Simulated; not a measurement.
# Ca7Y: one candidate of a structure search, part 4 of 4

Aim: relax a trial structure of Ca7Y and see where it ends, then test the end with a random kick.

DFT PBE, scalar-relativistic, plane waves, PAW.

**8. Final relaxation (after the kick)**

The end of the coarse run is made exact in the group found at a tolerance of 0.06 Å and reduced to its primitive cell.

Contents of input.yaml:

```yaml
crystal:
  lattice:
    - [4.6890928391, -5.0603455194, 0.0]
    - [4.6890928391, 5.0603455194, 0.0]
    - [-0.08182505, 0.0, 6.9049773324]
  atoms:
    - { symbol: Ca, position: [0.4482070243, 0.8188603684, 0.239441459] }
    - { symbol: Ca, position: [0.934941013, 0.5605103218, 0.2513045494] }
    - { symbol: Ca, position: [0.1811396316, 0.5517929757, 0.760558541] }
    - { symbol: Ca, position: [0.4214382897, 0.3134436689, 0.2449875149] }
    - { symbol: Ca, position: [0.4394896782, 0.065058987, 0.7486954506] }
    - { symbol: Ca, position: [0.9378678731, 0.0621321269, 0.5] }
    - { symbol: Ca, position: [0.6865563311, 0.5785617103, 0.7550124851] }
    - { symbol: "Y", position: [0.941512144, 0.058487856, 0.0] }
basis:
  ecutwfc: 420
kpoints:
  mp_grid: { grid: [6, 6, 6] }
hamiltonian:
  xc: pbe
scf:
  occupations: { method: gaussian, width: 0.1 }
output:
  forces: true
  stress: true
  eigenvalues: true
relax:
  adjacent_minimum: "off"
  f_tol: 0.01
  max_steps: 80
  cell: { stress_tol: 0.05 }
```

On the command line:

```console
$ dft run input.yaml --threads 1 --pin off --max-ram 2560MiB --backend cpu --events-out ev --progress --plain --runs-dir out
```

The log of the run:

```text
Warning: RAYON_NUM_THREADS=1 ignored (pool sized by the plan → 1); use --threads N
[... 9 set-up lines as earlier in the session ...]
Crystal: 8 atoms, lattice volume = 327.689 Å³
Basis set: ecut = 420 eV, 6445 PW (Γ), exchange–correlation on 96×96×96 points (8 copies of the dense FFT grid, shifted against one another)
Bands: 49, of which v1, the nominal top of the filled ones, is band 41 counted from 1 (40 counted from 0)
[... 2 set-up lines as earlier in the session ...]
k-points: 68 of 216 (time reversal used)
[... 8 set-up lines as earlier in the session ...]
SCF iter   1: F=—  HF=-16565.887492 eV  |F-HF|=—  |Δ(HF+E_count)|=         —  Δρ=1.83e-3  dr2=2.36e-2  ethr=1.77e-3  ⟨swp⟩=10.4  Hψ=15039  notcnv=0
preconditioner: auto → Kerker (q_TF=auto, 2.161 Å⁻¹)  [metal: Δε(μ)=0.005 eV  Ē_g=1.922 eV  σ=0.100 eV  W_gap=0.03  n_scr=56 (ndim 8)  ℏωp=8.5 eV  f_vac=0.000  D(μ)=8.19/eV (n_scr^D=56)]
SCF iter   2: F=—  HF=-16565.893031 eV  |F-HF|=—  |Δ(HF+E_count)|=   5.54e-3  Δρ=1.15e-3  dr2=8.78e-3  ethr=2.91e-5  ⟨swp⟩=2.0  Hψ=4255  notcnv=0  defer=1
SCF iter   3: F=—  HF=-16565.892872 eV  |F-HF|=—  |Δ(HF+E_count)|=   1.59e-4  Δρ=3.50e-4  dr2=1.32e-3  ethr=1.08e-5  ⟨swp⟩=2.0  Hψ=3705  notcnv=0  defer=1
SCF iter   4: F=—  HF=-16565.892718 eV  |F-HF|=—  |Δ(HF+E_count)|=   1.54e-4  Δρ=1.02e-4  dr2=5.34e-5  ethr=1.63e-6  ⟨swp⟩=2.0  Hψ=3758  notcnv=0  defer=1
SCF iter   5: F=—  HF=-16565.893058 eV  |F-HF|=—  |Δ(HF+E_count)|=   3.40e-4  Δρ=3.09e-5  dr2=4.69e-6  ethr=6.59e-8  ⟨swp⟩=3.0  Hψ=5919  notcnv=0  defer=1
SCF iter   6: F=—  HF=-16565.893059 eV  |F-HF|=—  |Δ(HF+E_count)|=   7.39e-7  Δρ=8.00e-6  dr2=3.84e-7  ethr=5.79e-9  ⟨swp⟩=2.9  Hψ=6271  notcnv=0  defer=1
SCF iter   7: F=-16565.893059 eV  HF=-16565.893059 eV  |F-HF|=6.73e-9  |Δ(HF+E_count)|=   4.68e-9  Δρ=2.28e-6  dr2=2.79e-8  ethr=1.23e-10  ⟨swp⟩=10.1  Hψ=13683  notcnv=0
SCF 1 converged in 7 iterations: F = -16565.893059 eV  dr2 = 2.79e-8
relax step   1: F+E_penalty+E_count = -16565.89305866 eV  Δ(F+E_penalty+E_count) = +0.000e0 eV  max|allowed force component| = 2.540e-2 eV/Å  Δτ_max = 0.0000 Å  P = -0.064 GPa  Ω = 327.689 Å³  (7 SCF iters, dr2 threshold 1.00e-7 eV, accepted)
Crystal: 8 atoms, lattice volume = 326.770 Å³
Basis set: ecut = 420 eV, 6417 PW (Γ), exchange–correlation on 96×96×96 points (8 copies of the dense FFT grid, shifted against one another)
[... 2 set-up lines as earlier in the session ...]
iter 1 solved again at ethr=1.27e-6 eV; its pass at ethr=3.10e-3 eV (dr2=1.03e-3 eV) is discarded
SCF iter   1: F=—  HF=-16565.899093 eV  |F-HF|=—  |Δ(HF+E_count)|=         —  Δρ=3.46e-4  dr2=1.12e-3  ethr=1.27e-6  ⟨swp⟩=3.2  Hψ=18801  notcnv=0
preconditioner: auto → Kerker (q_TF=auto, 2.162 Å⁻¹)  [metal: Δε(μ)=0.006 eV  Ē_g=1.920 eV  σ=0.100 eV  W_gap=0.03  n_scr=56 (ndim 8)  ℏωp=8.5 eV  f_vac=0.000  D(μ)=7.90/eV (n_scr^D=52)]
SCF iter   2: F=—  HF=-16565.899005 eV  |F-HF|=—  |Δ(HF+E_count)|=   8.84e-5  Δρ=2.09e-4  dr2=4.20e-4  ethr=1.27e-6  ⟨swp⟩=1.1  Hψ=3341  notcnv=0
SCF iter   3: F=—  HF=-16565.898964 eV  |F-HF|=—  |Δ(HF+E_count)|=   4.08e-5  Δρ=4.29e-5  dr2=1.35e-5  ethr=5.19e-7  ⟨swp⟩=2.0  Hψ=3865  notcnv=0
SCF iter   4: F=—  HF=-16565.899300 eV  |F-HF|=—  |Δ(HF+E_count)|=   3.36e-4  Δρ=1.62e-5  dr2=1.87e-6  ethr=1.67e-8  ⟨swp⟩=2.0  Hψ=3955  notcnv=0
SCF iter   5: F=-16565.899300 eV  HF=-16565.899300 eV  |F-HF|=6.77e-8  |Δ(HF+E_count)|=   6.43e-8  Δρ=3.37e-6  dr2=1.10e-7  ethr=3.46e-10  ⟨swp⟩=7.2  Hψ=14449  notcnv=0
SCF 2 converged in 5 iterations: F = -16565.899300 eV  dr2 = 1.10e-7
relax step   2: F+E_penalty+E_count = -16565.89929953 eV  Δ(F+E_penalty+E_count) = -6.241e-3 eV  max|allowed force component| = 1.785e-2 eV/Å  Δτ_max = 0.0155 Å  P = -0.013 GPa  Ω = 326.770 Å³  energy of the carried Pulay correction = +3.330e-5 eV  (5 SCF iters, dr2 threshold 2.80e-7 eV, accepted)
Crystal: 8 atoms, lattice volume = 324.633 Å³
Basis set: ecut = 420 eV, 6347 PW (Γ), exchange–correlation on 96×96×96 points (8 copies of the dense FFT grid, shifted against one another)
iter 1 solved again at ethr=6.55e-5 eV; its pass at ethr=3.10e-3 eV (dr2=5.31e-2 eV) is discarded
SCF iter   1: F=—  HF=-16565.917234 eV  |F-HF|=—  |Δ(HF+E_count)|=         —  Δρ=2.43e-3  dr2=5.45e-2  ethr=6.55e-5  ⟨swp⟩=1.4  Hψ=19010  notcnv=0
preconditioner: auto → Kerker (q_TF=auto, 2.165 Å⁻¹)  [metal: Δε(μ)=0.015 eV  Ē_g=1.920 eV  σ=0.100 eV  W_gap=0.08  n_scr=56 (ndim 8)  ℏωp=8.5 eV  f_vac=0.000  D(μ)=6.55/eV (n_scr^D=32)]
SCF iter   2: F=—  HF=-16565.912262 eV  |F-HF|=—  |Δ(HF+E_count)|=   4.97e-3  Δρ=1.45e-3  dr2=1.84e-2  ethr=6.55e-5  ⟨swp⟩=1.2  Hψ=3359  notcnv=0
SCF iter   3: F=—  HF=-16565.909929 eV  |F-HF|=—  |Δ(HF+E_count)|=   2.33e-3  Δρ=3.15e-4  dr2=8.75e-4  ethr=2.27e-5  ⟨swp⟩=2.0  Hψ=3894  notcnv=0
SCF iter   4: F=—  HF=-16565.909858 eV  |F-HF|=—  |Δ(HF+E_count)|=   7.19e-5  Δρ=1.02e-4  dr2=6.11e-5  ethr=1.08e-6  ⟨swp⟩=2.0  Hψ=3948  notcnv=0
SCF iter   5: F=—  HF=-16565.910170 eV  |F-HF|=—  |Δ(HF+E_count)|=   3.13e-4  Δρ=2.32e-5  dr2=3.11e-6  ethr=7.54e-8  ⟨swp⟩=2.6  Hψ=5125  notcnv=0
SCF iter   6: F=—  HF=-16565.910170 eV  |F-HF|=—  |Δ(HF+E_count)|=   2.37e-7  Δρ=5.68e-6  dr2=1.42e-7  ethr=3.83e-9  ⟨swp⟩=2.0  Hψ=5376  notcnv=0
SCF iter   7: F=-16565.910170 eV  HF=-16565.910170 eV  |F-HF|=2.63e-9  |Δ(HF+E_count)|=   1.42e-8  Δρ=1.74e-6  dr2=1.35e-8  ethr=1.49e-10  ⟨swp⟩=7.9  Hψ=13182  notcnv=0
SCF 3 converged in 7 iterations: F = -16565.910170 eV  dr2 = 1.35e-8
relax step   3: F+E_penalty+E_count = -16565.91016997 eV  Δ(F+E_penalty+E_count) = -1.087e-2 eV  max|allowed force component| = 4.725e-2 eV/Å  Δτ_max = 0.1196 Å  P = +0.089 GPa  Ω = 324.633 Å³  energy of the carried Pulay correction = +1.111e-4 eV  (7 SCF iters, dr2 threshold 1.21e-7 eV, accepted)
Crystal: 8 atoms, lattice volume = 325.946 Å³
Basis set: ecut = 420 eV, 6383 PW (Γ), exchange–correlation on 96×96×96 points (8 copies of the dense FFT grid, shifted against one another)
iter 1 solved again at ethr=1.65e-5 eV; its pass at ethr=3.10e-3 eV (dr2=1.34e-2 eV) is discarded
SCF iter   1: F=—  HF=-16565.917927 eV  |F-HF|=—  |Δ(HF+E_count)|=         —  Δρ=9.09e-4  dr2=1.28e-2  ethr=1.65e-5  ⟨swp⟩=2.3  Hψ=18183  notcnv=0
preconditioner: auto → Kerker (q_TF=auto, 2.163 Å⁻¹)  [metal: Δε(μ)=0.021 eV  Ē_g=1.917 eV  σ=0.100 eV  W_gap=0.12  n_scr=56 (ndim 8)  ℏωp=8.5 eV  f_vac=0.000  D(μ)=7.05/eV (n_scr^D=32)]
SCF iter   2: F=—  HF=-16565.916673 eV  |F-HF|=—  |Δ(HF+E_count)|=   1.25e-3  Δρ=5.34e-4  dr2=4.43e-3  ethr=1.58e-5  ⟨swp⟩=1.1  Hψ=3339  notcnv=0
SCF iter   3: F=—  HF=-16565.916025 eV  |F-HF|=—  |Δ(HF+E_count)|=   6.47e-4  Δρ=8.88e-5  dr2=8.24e-5  ethr=5.47e-6  ⟨swp⟩=2.0  Hψ=3833  notcnv=0
SCF iter   4: F=—  HF=-16565.916332 eV  |F-HF|=—  |Δ(HF+E_count)|=   3.07e-4  Δρ=3.47e-5  dr2=7.50e-6  ethr=1.02e-7  ⟨swp⟩=2.0  Hψ=4020  notcnv=0
SCF iter   5: F=—  HF=-16565.916332 eV  |F-HF|=—  |Δ(HF+E_count)|=   2.16e-7  Δρ=1.04e-5  dr2=7.99e-7  ethr=9.26e-9  ⟨swp⟩=2.2  Hψ=5448  notcnv=0
SCF iter   6: F=-16565.916332 eV  HF=-16565.916332 eV  |F-HF|=1.22e-8  |Δ(HF+E_count)|=   7.21e-8  Δρ=2.66e-6  dr2=3.46e-8  ethr=1.72e-10  ⟨swp⟩=7.8  Hψ=14484  notcnv=0
SCF 4 converged in 6 iterations: F = -16565.916332 eV  dr2 = 3.46e-8
relax step   4: F+E_penalty+E_count = -16565.91633176 eV  Δ(F+E_penalty+E_count) = -6.162e-3 eV  max|allowed force component| = 5.145e-3 eV/Å  Δτ_max = 0.0427 Å  P = +0.019 GPa  Ω = 325.946 Å³  energy of the carried Pulay correction = +6.323e-5 eV  (6 SCF iters, dr2 threshold 1.40e-7 eV, accepted)
[... 1 set-up line as earlier in the session ...]
iter 1 solved again at ethr=5.32e-7 eV; its pass at ethr=3.10e-3 eV (dr2=4.31e-4 eV) is discarded
SCF iter   1: F=—  HF=-16565.916298 eV  |F-HF|=—  |Δ(HF+E_count)|=         —  Δρ=2.93e-5  dr2=3.47e-7  ethr=5.32e-7  ⟨swp⟩=5.4  Hψ=23809  notcnv=1
eigensolver tolerance schedule: the retry pair's looser diagonalisation over-reported the residual by 1242.78 of it (diagonalisation noise at 0.27 of the residual, at the tolerance the schedule requests for it); recorded, not acted on — ethr = c·dr2/N_el stays at c = 1.0e-1
preconditioner: auto → Kerker (q_TF=auto, 2.163 Å⁻¹)  [metal: Δε(μ)=0.021 eV  Ē_g=1.918 eV  σ=0.100 eV  W_gap=0.12  n_scr=56 (ndim 8)  ℏωp=8.5 eV  f_vac=0.000  D(μ)=6.92/eV (n_scr^D=32)]
SCF iter   2: F=—  HF=-16565.916283 eV  |F-HF|=—  |Δ(HF+E_count)|=   1.49e-5  Δρ=1.54e-5  dr2=9.52e-8  ethr=4.28e-10  ⟨swp⟩=3.0  Hψ=6421  notcnv=0
SCF iter   3: F=—  HF=-16565.916284 eV  |F-HF|=—  |Δ(HF+E_count)|=   4.70e-7  Δρ=2.07e-6  dr2=2.34e-8  ethr=1.18e-10  ⟨swp⟩=3.0  Hψ=6582  notcnv=0
SCF iter   4: F=—  HF=-16565.916284 eV  |F-HF|=—  |Δ(HF+E_count)|=   1.59e-9  Δρ=5.83e-7  dr2=2.48e-9  ethr=2.89e-11  ⟨swp⟩=2.0  Hψ=3602  notcnv=0
SCF iter   5: F=—  HF=-16565.916284 eV  |F-HF|=—  |Δ(HF+E_count)|=  2.15e-10  Δρ=1.77e-7  dr2=1.97e-10  ethr=3.06e-12  ⟨swp⟩=2.5  Hψ=4973  notcnv=0
SCF iter   6: F=-16565.916284 eV  HF=-16565.916284 eV  |F-HF|=2.91e-11  |Δ(HF+E_count)|=  1.09e-11  Δρ=6.56e-8  dr2=3.54e-11  ethr=1.00e-12  ⟨swp⟩=4.7  Hψ=9968  notcnv=0
SCF 5 converged in 6 iterations: F = -16565.916284 eV  dr2 = 3.54e-11
relax step   5: F+E_penalty+E_count = -16565.91628366 eV  Δ(F+E_penalty+E_count) = +4.810e-5 eV  max|allowed force component| = 5.157e-3 eV/Å  Δτ_max = 0.0000 Å  P = +0.019 GPa  Ω = 325.946 Å³  stress off target by 2.86e-2 GPa  SCF on the basis re-selected at this cell (its energy is not comparable with the rows above)  (6 SCF iters)
basis re-selected at this cell: Δ(F+E_penalty+E_count) = +4.810e-5 eV, ΔP = -0.000 GPa vs the last step (what re-selecting the basis moved, of the pressure what is left beyond the Pulay correction that the steps carried, after the strain that the cell walked since its last selection, with what the two solves' SCF thresholds leave and, on support functions, any second-order correction that the steps lacked; it is no measure of the basis error at this ecutwfc). This SCF's stress stands 2.86e-2 GPa from its target on what of the cell is left free (relax.cell.stress_tol is 5.00e-2 GPa) and its largest allowed force component is 5.16e-3 eV/Å (relax.f_tol is 1.00e-2 eV/Å): within both
SCF converged after 6 iterations
Free energy (F): -16565.916284 eV
Harris-Foulkes:  -16565.916284 eV  (|F-HF|=2.91e-11)
Internal energy: -16565.881694 eV  (E = F + TS)
E sigma→0 (E₀):  -16565.898989 eV
Entropy (-TS):   -0.034590 eV (-4.324 meV/atom)
Fermi energy:    5.491706 eV
--- Per-component energies (eV) ---
  E_band       = -1357.874058
  E_kinetic    = 2232.905279
  E_local      = -6588.220289  (includes V_loc(G=0)·N_el)
  E_nonlocal   = 496.044599
  E_hartree    = 2194.794227
  E_xc         = -1123.736948
  E_vxc        = -1383.595510  (∫ρ·V_xc dr)
  E_paw        = -8833.101135  (= ΣΔE_a)
  E_vpaw       = -504.596612  (= ΣTr[D̂ρ^β])
  E_aug_tail   = -0.000039  (compensation charges beyond the density's cutoff)
  E_ewald      = -4944.567389
  E_smearing   = -0.034590  (= −TS)
  E_closure    = 0.000000  (closes the sum)
  Σ components = -16565.916284   (vs F -16565.916284, Δ=0.00e0)
--- Forces (eV/Å), atoms counted from 1 ---
  atom   1  Ca    -0.00188742    -0.00056892     0.00042282
  atom   2  Ca    -0.00228126    -0.00086488    -0.00515662
  atom   3  Ca     0.00188742    -0.00056892    -0.00042282
  atom   4  Ca     0.00175695     0.00428582     0.00246035
  atom   5  Ca     0.00228126    -0.00086488     0.00515662
  atom   6  Ca     0.00000000    -0.00159225     0.00000000
  atom   7  Ca    -0.00175695     0.00428582    -0.00246035
  atom   8  Y      0.00000000    -0.00411174     0.00000000
  max |Σ_I F_I| component: 6.23e-8 eV/Å
--- Stress (GPa, compression-positive) ---
        0.025306       0.000000      -0.008348
        0.000000       0.023310       0.000000
       -0.008348       0.000000       0.007285
  P = ⅓ Tr σ = 0.0186 GPa (0.186 kbar)
--- Band table (eV; the first three rows and the last of 68) ---
  k-point 0: bands = ["-38.1718", "-36.5009", "-36.4966", "-36.4739", "-36.4739", "-36.4519", "-36.4507", "-36.2774", "-18.1603", "-18.1084", "-18.1083", "-17.6747", "-17.6627", "-17.5306", "-17.5056", "-17.5056", "-17.4961", "-17.4445", "-17.4445", "-17.4426", "-17.4426", "-17.4343", "-17.4228", "-17.4190", "-17.4144", "-17.4142", "-17.4142", "-17.4032", "-17.4032", "-17.2747", "-17.2574", "-17.2574", "1.3235", "4.0650", "4.1234", "4.2380", "4.5443", "4.7253", "4.7255", "5.4602", "5.4603", "5.5973", "5.8157", "5.8414", "5.9190", "5.9194", "5.9999", "6.0002", "6.0592"]
  k-point 1: bands = ["-38.1718", "-36.5005", "-36.4968", "-36.4739", "-36.4739", "-36.4519", "-36.4509", "-36.2775", "-18.1542", "-18.1083", "-18.1082", "-17.6750", "-17.6643", "-17.5231", "-17.5082", "-17.5082", "-17.4902", "-17.4441", "-17.4441", "-17.4409", "-17.4409", "-17.4336", "-17.4235", "-17.4233", "-17.4219", "-17.4137", "-17.4137", "-17.4034", "-17.4034", "-17.2820", "-17.2574", "-17.2573", "1.4264", "3.5849", "4.1639", "4.1952", "4.7453", "4.7455", "5.1409", "5.3609", "5.3611", "5.6154", "5.6271", "5.7572", "5.9978", "5.9979", "6.0688", "6.0717", "6.0757"]
  k-point 2: bands = ["-38.1718", "-36.4997", "-36.4973", "-36.4739", "-36.4739", "-36.4519", "-36.4512", "-36.2775", "-18.1417", "-18.1081", "-18.1080", "-17.6751", "-17.6678", "-17.5128", "-17.5128", "-17.5029", "-17.4754", "-17.4431", "-17.4431", "-17.4416", "-17.4383", "-17.4383", "-17.4350", "-17.4317", "-17.4253", "-17.4125", "-17.4124", "-17.4039", "-17.4039", "-17.2968", "-17.2573", "-17.2573", "1.7267", "2.8561", "4.3584", "4.4207", "4.7935", "4.7937", "5.2186", "5.2189", "5.2667", "5.4571", "5.7014", "5.7506", "6.0338", "6.0339", "6.1347", "6.2841", "6.2844"]
  k-point 67: bands = ["-38.1717", "-36.4876", "-36.4876", "-36.4849", "-36.4840", "-36.4519", "-36.4519", "-36.2777", "-18.1371", "-18.1062", "-18.1062", "-17.5597", "-17.5597", "-17.5477", "-17.5411", "-17.4739", "-17.4720", "-17.4693", "-17.4669", "-17.4669", "-17.4639", "-17.4504", "-17.4504", "-17.4358", "-17.4358", "-17.4336", "-17.4256", "-17.4147", "-17.4132", "-17.2988", "-17.2624", "-17.2623", "3.5806", "3.7016", "3.7416", "3.7419", "3.8040", "3.8041", "3.8648", "3.8900", "6.0190", "6.0863", "6.1250", "6.1251", "6.3930", "6.4361", "6.4364", "6.6176", "6.6348"]
--- Relaxed structure (4 steps of the walk, 4 accepted, 1 SCFs on fresh bases) ---
  F+E_penalty+E_count = -16565.91628366 eV   max|allowed force component| = 5.157e-3 eV/Å   (the final SCF, on the basis selected at the relaxed cell)
  cell:  # Å, volume = 325.9460 Å³
    - [4.852643827127886, -4.8529735672367575, 0.032989471610871055]
    - [4.852643827127886, 4.8529735672367575, 0.032989471610871055]
    - [-0.03610000396974496, 0.0, 6.920123843607099]
  atoms:
    - { symbol: Ca, position: [0.4366447417693201, 0.8158908435489213, 0.24200296017726458] }
    - { symbol: Ca, position: [0.9367259524978293, 0.5640723868510948, 0.2506065831371015] }
    - { symbol: Ca, position: [0.18410915645107856, 0.5633552582306798, 0.7579970398227356] }
    - { symbol: Ca, position: [0.43671876771961554, 0.31095639373160616, 0.24148371954423875] }
    - { symbol: Ca, position: [0.43592761314890516, 0.06327404750217071, 0.7493934168628984] }
    - { symbol: Ca, position: [0.9361582721686378, 0.06384172783136197, 0.5] }
    - { symbol: Ca, position: [0.6890436062683939, 0.5632812322803845, 0.7585162804557612] }
    - { symbol: Y, position: [0.9358238749762193, 0.0641761250237807, -8.673617379884035e-19] }
```

Wall time 6.7 min (1 thread of Arm Neoverse V2, shared host); peak memory 0.95 GiB.

The steps of the relaxation:

| step | energy from step 1 (eV/cell) | largest force component (eV/Å) | pressure (GPa) | volume (Å³) |
| --- | --- | --- | --- | --- |
| 1 | 0.0000 | 0.0254 | -0.06 | 327.69 |
| 2 | -0.0062 | 0.0178 | -0.01 | 326.77 |
| 3 | -0.0171 | 0.0473 | 0.09 | 324.63 |
| 4 | -0.0233 | 0.0051 | 0.02 | 325.95 |
| 5 | -0.0232 | 0.0052 | 0.02 | 325.95 |

Step 1 is the start. Step 5 repeats the geometry before it on a plane-wave basis chosen anew for that cell, so its energy need not be comparable with the rows above.

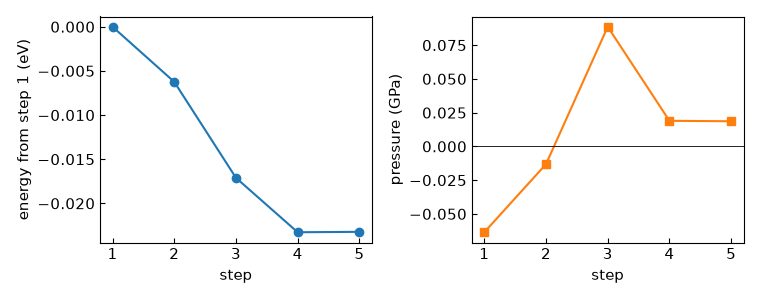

Energy and pressure along the relaxation.

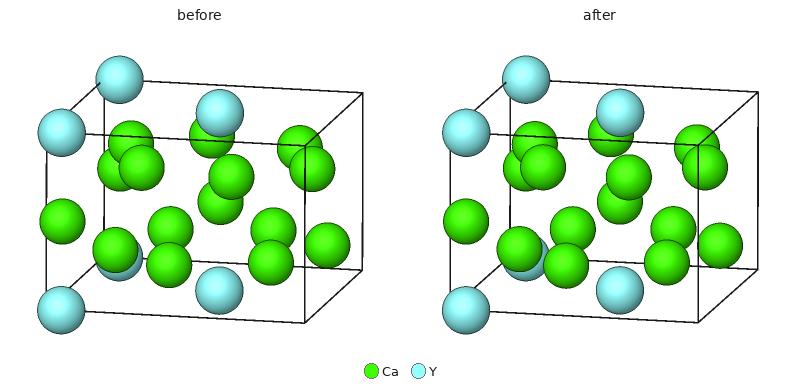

Before and after, at one scale.

Lengths and angles in the start's conventional setting:

|  | before | after | change |
| --- | --- | --- | --- |
| a (Å) | 9.378 | 9.706 | +3.5 % |
| b (Å) | 10.121 | 9.706 | -4.1 % |
| c (Å) | 6.905 | 6.920 | +0.2 % |
| β (°) | 90.68 | 89.91 | -0.8 % |
| volume (Å³/atom) | 40.96 | 40.74 | -0.5 % |
| shortest distance (Å) | 3.431 | 3.398 | -1.0 % |
| space group (0.01 Å) | C2 | C2 | same |

Forces and stress were held to the start's 2 operations: a distortion of lower symmetry was not tested.

**9. Changing settings: eigensolver.kind davidson**

Contents of input.yaml:

```yaml
crystal:
  lattice:
    - [4.8526438271, -4.8529735672, 0.0329894716]
    - [4.8526438271, 4.8529735672, 0.0329894716]
    - [-0.036100004, 0.0, 6.9201238436]
  atoms:
    - { symbol: Ca, position: [0.4366447418, 0.8158908435, 0.2420029602] }
    - { symbol: Ca, position: [0.9367259525, 0.5640723869, 0.2506065831] }
    - { symbol: Ca, position: [0.1841091565, 0.5633552582, 0.7579970398] }
    - { symbol: Ca, position: [0.4367187677, 0.3109563937, 0.2414837195] }
    - { symbol: Ca, position: [0.4359276131, 0.0632740475, 0.7493934169] }
    - { symbol: Ca, position: [0.9361582722, 0.0638417278, 0.5] }
    - { symbol: Ca, position: [0.6890436063, 0.5632812323, 0.7585162805] }
    - { symbol: "Y", position: [0.935823875, 0.064176125, 0.0] }
basis:
  ecutwfc: 420
kpoints:
  mp_grid: { grid: [6, 6, 6] }
hamiltonian:
  xc: pbe
scf:
  occupations: { method: gaussian, width: 0.1 }
  eigensolver: { kind: davidson }
output:
  forces: true
  eigenvalues: true
  stress: true
```

On the command line:

```console
$ dft run input.yaml --threads 1 --pin off --max-ram 2560MiB --backend cpu --events-out ev --progress --plain --runs-dir out
```

The log of the run (excerpt; [...] marks lines left out):

```text
Warning: RAYON_NUM_THREADS=1 ignored (pool sized by the plan → 1); use --threads N
[...]
[... 4 set-up lines as earlier in the session ...]
[...]
Crystal: 8 atoms, lattice volume = 325.946 Å³
[...]
  atom   5  Ca     0.00228193    -0.00086526     0.00517364
  atom   6  Ca     0.00000000    -0.00159211     0.00000000
  atom   7  Ca    -0.00175247     0.00428128    -0.00244674
  atom   8  Y      0.00000000    -0.00411135    -0.00000000
[...]
--- Stress (GPa, compression-positive) ---
        0.025307       0.000000      -0.008349
        0.000000       0.023311       0.000000
       -0.008349       0.000000       0.007269
  P = ⅓ Tr σ = 0.0186 GPa (0.186 kbar)
--- Band table (eV; the first three rows and the last of 68) ---
[...]
```

Wall time 2.3 min (1 thread of Arm Neoverse V2, shared host); peak memory 0.77 GiB.

```tsv
run	ending	energy change	pressure (GPa)	gap (eV)	force (eV/Å)	cycles	time
step 8	converged	0	0.0	0.00	0.01	-	6.7 min
variant	converged	0.0 meV/atom	0.0	0.00	0.01	8	2.3 min
```

The changed solver doesn't alter the result here (within 0.5 meV/atom).

**10. What came out**

The summary covers parts 1 to 4. Changes of volume or cell count from the first structure of part 1.

| quantity | value |
| --- | --- |
| symmetry at the first end (tolerance 0.05 Å) | space group Pm-3m (No. 221) |
| conventional cell | a = 6.923 Å, b = 6.923 Å, c = 6.923 Å, α = 90.00°, β = 90.00°, γ = 90.00° |
| volume | 41.48 Å³/atom |
| energy over the elements | +0.47 eV/atom |
| gap on the mesh | none (metal) |
| after the kick | space group P-4m2 (No. 115), 40.74 Å³/atom, gap on the mesh none (metal) |
| energy gained by the kick | 375 meV/atom |

What this shows: The space group Pm-3m (No. 221) is kept, and the volume per atom shrinks by 4.9 % from the first guess. The formation energy is positive, so the separate elements lie lower. The first end is not the local ground state: the kicked cell settles 375 meV/atom lower.
